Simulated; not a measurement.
# NiSe2 (3R (MoS2) bulk type): independent-particle optics, part 2 of 2

How does NiSe2 (3R (MoS2) bulk type) absorb light if electrons and holes don't interact? The runs, in order: optics with PBE on 6×6×6; optics with r2SCAN on 6×6×6.

Plane waves, PAW; no local fields, no excitons; no spin polarisation. The steps go on from the part before.

## 3. Optics, r2SCAN

File input.yaml:

```yaml
crystal:
  lattice:
    - [1.737601485, 1.0032046851, 5.4279635539]
    - [-1.737601485, 1.0032046851, 5.4279635539]
    - [0.0, -2.0064093702, 5.4279635539]
  atoms:
    - { symbol: Ni, position: [-0.0002246007, -0.0002246007, -0.0002246007] }
    - { symbol: Se, position: [0.4139709033, 0.4139709033, 0.4139709033] }
    - { symbol: Se, position: [0.252920364, 0.252920364, 0.252920364] }
kpoints:
  mp_grid: { grid: [6, 6, 6] }
hamiltonian:
  xc: r2scan
scf:
  occupations: { method: fermi_dirac, width: 0.02 }
output:
  optics:
    e_range: [0, 12]
    de: 0.05
    sigma: 0.1
    bands: { spectra_wanted_up_to: 12 }
```

Run with:

```bash
dft run input.yaml --threads 4 --pin off --max-ram 3686MiB --backend cpu --events-out ev --progress --plain --runs-dir out
```

Standard output:

```text
Warning: RAYON_NUM_THREADS=4 ignored (pool sized by the plan → 4); use --threads N
basis.fft_grid_basis auto: the FFT boxes are laid along the combinations [[1, 0, -1], [0, 1, -1], [0, 0, 1]] of the cell's own vectors, 3.475, 3.475 and 5.787 Å long. The dense box has 27×27×45 points. Along the cell's own vectors, as sized, it would have 45×45×45, 2.78 times as many. Of the 6 symmetry operations that the crystal satisfies within crystal.symmetry.tolerance (time reversal apart; of a slab, those that keep its plane) the dense box along the cell's own vectors carries 6, and the one as laid loses 4 of those. basis.fft_grid_basis: typed keeps the cell's own vectors: state it where this run's energies or levels are differenced outside the engine with another run's, or held beside a run that keeps those vectors.
Engine: dft, aarch64-unknown-linux-gnu
Pseudopotentials: kind: paw
Pseudopotential: Ni, paw, valence charge 18, recommended cutoff 500 eV (meta_gga), Ni.paw
Pseudopotential: Se, paw, valence charge 16, recommended cutoff 500 eV (meta_gga), Se.paw
Functional definition: r2SCAN
  parameter k0 = 0.174
  parameter k1 = 0.065
  parameter a1 = 4.9479
  exchange = r2scan_x(k0 = k0, k1 = k1, a1 = a1)
  correlation = r2scan_c
Crystal: 3 atoms, lattice volume = 56.771 Å³
Basis set: ecut = 500 eV, 1459 PW (Γ), FFT grids on a1−a3, a2−a3, a3, exchange–correlation on 108×108×180 points (64 copies of the dense FFT grid, shifted against one another)
Bands: 30, of which v1, the nominal top of the filled ones, is band 25 counted from 1 (24 counted from 0)
Symmetry: 6 space group operations
Space group: R3m (ITA 160), of the structure as read, at distance tolerance 3.8e-5 Å
k-points: 32 of 216 (time reversal used)
Non-local potential: Ni, projectors of the file, l = 0: 3, l = 1: 2, l = 2: 3, l = 3: 1
Non-local potential: Se, projectors of the file, l = 0: 2, l = 1: 2, l = 2: 3, l = 3: 1
PAW form: soft (Blöchl's): semilocal exchange-correlation on the pseudo side does not see the compensation charge
PAW frozen core: Ni, regenerated for the run's functional (the file was generated under x = pbe(κ = 0.804, μ = 0.2195149727645171), c = pbe(β = 0.06672455060314922))
PAW frozen core: Se, regenerated for the run's functional (the file was generated under x = pbe(κ = 0.804, μ = 0.2195149727645171), c = pbe(β = 0.06672455060314922))
PAW one-centre angular grid: Ni, 590 points (default); XC on 160 Gauss nodes
PAW one-centre angular grid: Se, 590 points (default); XC on 160 Gauss nodes
Initial density: superposition of atomic densities (neutral atoms: chi_scale 0, normalization atom), corrected by the library's trained network
Initial wavefunctions: pseudopotential atomic-orbital guess
Functional: x = r2scan, c = r2scan; τ floored in thin density (d = 2e-4 eV/Å³)
SCF iter   1: F=—  HF=-16801.884451 eV  |F-HF|=—  |Δ(HF+E_count)|=         —  Δρ=1.96e-2  dr2=1.48e-1  dr2_τ=4.61e-2  ethr=1.77e-3  ⟨swp⟩=6.2  Hψ=3777  notcnv=0
preconditioner: auto → LDOS  [insulator: Δε(μ)=0.115 eV  Ē_g=9.785 eV  σ=0.020 eV  W_gap=0.76  n_scr=22 (ndim 8)  ℏωp=23.1 eV  f_vac=0.040  D(μ)=1.23/eV (n_scr^D=2)  ε∞_Penn≈6.6  β→1.0]
SCF iter   2: F=—  HF=-16801.963911 eV  |F-HF|=—  |Δ(HF+E_count)|=   7.95e-2  Δρ=6.50e-3  dr2=1.71e-2  dr2_τ=5.25e-4  ethr=2.95e-4  ⟨swp⟩=3.6  Hψ=2080  notcnv=0  defer=17
SCF iter   3: F=—  HF=-16801.964031 eV  |F-HF|=—  |Δ(HF+E_count)|=   1.20e-4  Δρ=1.00e-2  dr2=3.69e-2  dr2_τ=1.37e-4  ethr=3.42e-5  ⟨swp⟩=3.0  Hψ=2020  notcnv=0  defer=17
SCF iter   4: F=—  HF=-16801.957740 eV  |F-HF|=—  |Δ(HF+E_count)|=   6.29e-3  Δρ=1.59e-3  dr2=8.03e-4  dr2_τ=1.22e-5  ethr=3.42e-5  ⟨swp⟩=2.7  Hψ=1878  notcnv=0  defer=17
SCF iter   5: F=—  HF=-16801.957716 eV  |F-HF|=—  |Δ(HF+E_count)|=   2.38e-5  Δρ=2.15e-4  dr2=2.65e-5  dr2_τ=1.79e-6  ethr=1.61e-6  ⟨swp⟩=2.0  Hψ=1190  notcnv=0  defer=17
SCF iter   6: F=—  HF=-16801.957720 eV  |F-HF|=—  |Δ(HF+E_count)|=   4.14e-6  Δρ=5.86e-5  dr2=2.54e-6  dr2_τ=1.92e-7  ethr=5.30e-8  ⟨swp⟩=2.0  Hψ=1239  notcnv=0  defer=17
SCF iter   7: F=—  HF=-16801.957722 eV  |F-HF|=—  |Δ(HF+E_count)|=   1.10e-6  Δρ=3.59e-5  dr2=7.40e-7  dr2_τ=7.80e-9  ethr=5.08e-9  ⟨swp⟩=2.0  Hψ=1349  notcnv=0  defer=17
SCF iter   8: F=—  HF=-16801.957722 eV  |F-HF|=—  |Δ(HF+E_count)|=   2.11e-8  Δρ=1.33e-5  dr2=8.21e-8  dr2_τ=3.80e-10  ethr=1.48e-9  ⟨swp⟩=1.0  Hψ=943  notcnv=0  defer=17
SCF iter   9: F=—  HF=-16801.957722 eV  |F-HF|=—  |Δ(HF+E_count)|=  7.64e-11  Δρ=3.05e-6  dr2=4.97e-9  dr2_τ=3.19e-11  ethr=1.64e-10  ⟨swp⟩=2.0  Hψ=1191  notcnv=0  defer=17
SCF iter  10: F=—  HF=-16801.957722 eV  |F-HF|=—  |Δ(HF+E_count)|=  2.84e-10  Δρ=3.22e-7  dr2=5.00e-11  dr2_τ=1.00e-12  ethr=9.94e-12  ⟨swp⟩=1.7  Hψ=1135  notcnv=0  defer=17
SCF iter  11: F=-16801.957722 eV  HF=-16801.957722 eV  |F-HF|=0.00e0  |Δ(HF+E_count)|=  2.18e-11  Δρ=3.55e-8  dr2=3.68e-13  dr2_τ=2.37e-14  ethr=1.00e-12  ⟨swp⟩=5.0  Hψ=2869  notcnv=0
SCF 1 converged in 11 iterations: F = -16801.957722 eV  dr2 = 3.68e-13
NSCF: frozen V_eff on 32 k-points
Optics k sum: 0 of 32 k-points
[...]
output.optics: what the bands over the 44 summed would add to eps1, eps2 and the energy-loss function is held between a lower and an upper bound (8 Lanczos steps). eps1, eps2 and their loss function (loss_summed_bands) are given on every row as the summed bands alone make them. Along an axis, on a row where the two bounds hold the loss function to about 1 % of the greater of itself and 0.5 % of |1/eps|, its cell (loss_completed) is given, with the completed eps1 and eps2 that it is formed of (a cell that is left empty reads nan in the table and null in the record). The two bounds hold it so along every axis on all 240 rows up to 12.000 eV. The run works to bound the rows up to 12.000 eV and no higher ones: a peak of the loss function over that energy may be left empty with no warning. To have the run work for it, set output.optics.bands.spectra_wanted_up_to to a higher energy. perfect_screening_sum, loss_f_sum_n_eff and, beside carriers, perfect_screening_limit are those of loss_summed_bands: over the bounded function the two sums would run over rows that are not all bounded, and lack what the bands left out lay past the top of the energy grid. Bounded is said of the bands left out alone, which are those that the basis at basis.ecutwfc holds: it says nothing of that cutoff, of the k-point mesh, of what the sum inside its cells errs by (eps2_relative_error), of the factors of all_electron_strengths, nor of how far the SCF is converged. The bands left out are taken at the k-points, and what their mean over the points' cells stands off that by is in neither bound: the run's estimate of it, which the test of a row counts in, is 0.04 % of |eps| at the most among the values given; where the mean stood off by over 0.5 % the points' spread read 0.1 to 3 times that
SCF converged after 11 iterations
Free energy (F): -16801.957722 eV
Harris-Foulkes:  -16801.957722 eV  (|F-HF|=0.00e0)
Internal energy: -16801.955679 eV  (E = F + TS)
E sigma→0 (E₀):  -16801.956700 eV
Entropy (-TS):   -0.002042 eV (-0.681 meV/atom)
Fermi energy:    11.271592 eV
--- Per-component energies (eV) ---
  E_band       = -1159.638985
  E_kinetic    = 519.472187
  E_local      = -9604.190854  (includes V_loc(G=0)·N_el)
  E_nonlocal   = -543.473650
  E_hartree    = 4466.416537
  E_xc         = -274.475407
  E_vxc        = -327.264344  (∫ρ·V_xc dr)
  E_paw        = -5499.223565  (= ΣΔE_a)
  E_vpaw       = -155.967610  (= ΣTr[D̂ρ^β])
  E_aug_tail   = -0.000183  (compensation charges beyond the density's cutoff)
  E_vtau       = 18.952370  (kinetic-family band-sum trace: ∫τ·v_τ [+ j·A + Jᵃ·Aᵃ] dr)
  E_ewald      = -5862.651135
  E_core_change = -3.829609  (= ΣΔE_core)
  E_smearing   = -0.002042  (= −TS)
  E_closure    = -0.000000  (closes the sum)
  Σ components = -16801.957722   (vs F -16801.957722, Δ=0.00e0)
--- Band table (eV; the first three rows and the last of 32) ---
  k-point 0: bands = ["-96.1191", "-55.3932", "-54.8861", "-54.8861", "-38.3591", "-38.3256", "-38.3253", "-38.3253", "-38.3142", "-38.3142", "-38.2546", "-38.2546", "-38.2441", "-38.2441", "-5.3799", "-2.3693", "3.8253", "7.3277", "7.3277", "8.1591", "8.1591", "8.9718", "11.8823", "11.8823", "11.9748", "11.9748", "12.6849", "15.7044", "18.8834", "19.3317"]
  k-point 1: bands = ["-96.1190", "-55.3931", "-54.8869", "-54.8863", "-38.3588", "-38.3257", "-38.3253", "-38.3253", "-38.3142", "-38.3141", "-38.2545", "-38.2540", "-38.2441", "-38.2435", "-5.0903", "-2.2055", "4.1734", "6.6610", "7.4548", "7.8896", "7.9290", "8.8911", "10.3780", "10.7758", "11.3181", "11.9374", "13.1738", "16.9369", "18.5670", "19.5921"]
  k-point 2: bands = ["-96.1190", "-55.3929", "-54.8885", "-54.8867", "-38.3582", "-38.3265", "-38.3253", "-38.3247", "-38.3144", "-38.3141", "-38.2545", "-38.2529", "-38.2440", "-38.2424", "-4.4008", "-1.8370", "4.6817", "5.2944", "7.0475", "7.5060", "7.7920", "8.6636", "9.4161", "9.7532", "10.3245", "11.8694", "13.0980", "16.2562", "16.9521", "18.5197"]
  k-point 31: bands = ["-96.1191", "-55.3931", "-54.8861", "-54.8861", "-38.3588", "-38.3260", "-38.3260", "-38.3259", "-38.3135", "-38.3135", "-38.2546", "-38.2546", "-38.2441", "-38.2441", "-4.9761", "-3.3024", "6.0356", "7.2723", "7.2723", "8.2010", "8.2010", "9.0268", "9.4929", "11.6686", "11.6686", "12.3156", "12.3156", "15.6815", "19.0013", "19.0605"]
```

Wall time 2.2 min (4 threads of Arm Neoverse V1, shared host); peak memory 1 GiB.

optics.tsv begins:

```
# eps2_relative_error = 0.0017
# drude_weight_relative_error = 0.0096
# drude_damping_ev = 0e0
# drude_plasma_energy_squared_ev2(xx yy zz xy xz yz) = 20.277648 20.277648 17.285496 -0.000000 0.000000 -0.000000
# drude_plasma_energy_ev(xx yy zz) = 4.503071 4.503071 4.157583
# f_sum_n_eff(xx yy zz) = 17.242307 17.242307 17.415460 of n_electrons = 50.000000
# n_bands = 44
# n_bands_set_by = photon_energy
# valid_up_to_ev = 19.334792
```

The dielectric function from optics.tsv (yy equals xx), one row in 15 (narrow peaks fall between the rows):

```csv
E (eV),ε₂ xx,ε₂ zz,ε₁ xx,ε₁ zz
0.05,10.64,13.21,-8053.40,-6846.00
0.80,11.16,10.13,-10.54,-0.17
1.55,18.03,23.91,-3.77,-6.35
2.30,24.55,9.48,0.84,-0.82
3.05,3.91,4.73,-4.54,3.48
3.80,8.46,9.68,3.78,11.10
4.55,3.48,12.02,-1.79,5.01
5.30,1.83,9.97,2.12,-3.13
6.05,8.95,7.54,3.14,-1.76
6.80,4.00,4.98,1.56,-1.63
7.55,4.32,4.49,0.81,-1.10
8.30,4.07,2.98,2.17,-0.65
9.05,5.32,4.13,1.22,-0.14
9.80,4.76,4.00,-0.95,-0.47
10.55,3.88,4.01,-0.41,-1.26
11.30,3.41,2.93,-0.88,-1.72
```

Tallest peaks of ε₂ (mean of the periodic axes): 31.4 at 0.20 eV, 26.5 at 1.35 eV, 19.5 at 2.30 eV. The bands are partly filled, so the low end hangs on the mesh and the damping.

## 4. Comparison

```tsv
level	mesh	tallest peak of ε₂	time
PBE	6×6×6	34.3 at 0.10 eV	1.8 min
r2SCAN	6×6×6	31.4 at 0.20 eV	2.2 min
```

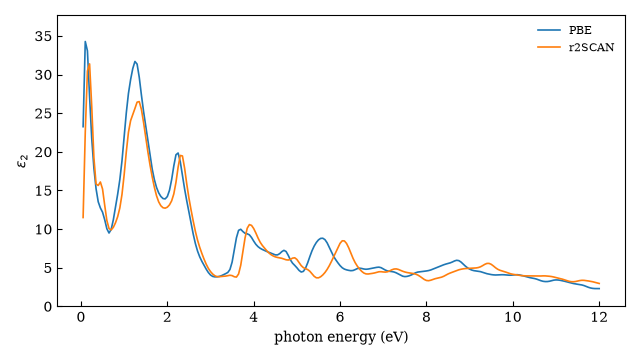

ε₂ by level, mean of the periodic axes.

## 5. What came out

The summary covers parts 1 to 2.

| quantity | value |
| --- | --- |
| tallest peak of ε₂, PBE | 34.3 at 0.10 eV |
| tallest peak of ε₂, r2SCAN | 31.4 at 0.20 eV |

**Reading.** The bands overlap (by 1.3 to 1.4 eV on the mesh), so no ε∞ is quoted there; free carriers add a Drude term, which without damping shows in ε₁ alone. For such bands the peaks and the Drude weight on a 6×6×6 mesh aren't converged.
